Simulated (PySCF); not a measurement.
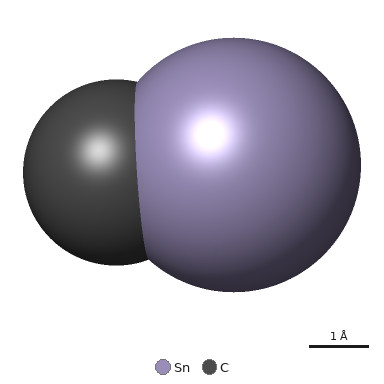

A diatomic species, drawn at its HSE06/def2-SVP (UKS) bond length. State: neutral, triplet. Singly occupied orbitals: π↑ σ↑. Program: PySCF 2.14.0; Sn def2-SVP with ECP28, C def2-SVP; scalar-relativistic core potentials.

Give the equilibrium distance, the harmonic wavenumber and the dissociation energy to ground-configuration atoms with HF/def2-SVP (ROHF); HSE06/def2-SVP (UKS).

The species is CSn.

```tsv
level	r_e (Å)	ω_e (cm⁻¹)	D_e (eV)
HF/def2-SVP (ROHF)	1.982	745	0.73
HSE06/def2-SVP (UKS)	2.022	635	3.14
```

The determinant isn't a pure spin state (⟨S²⟩ up to 2.22).
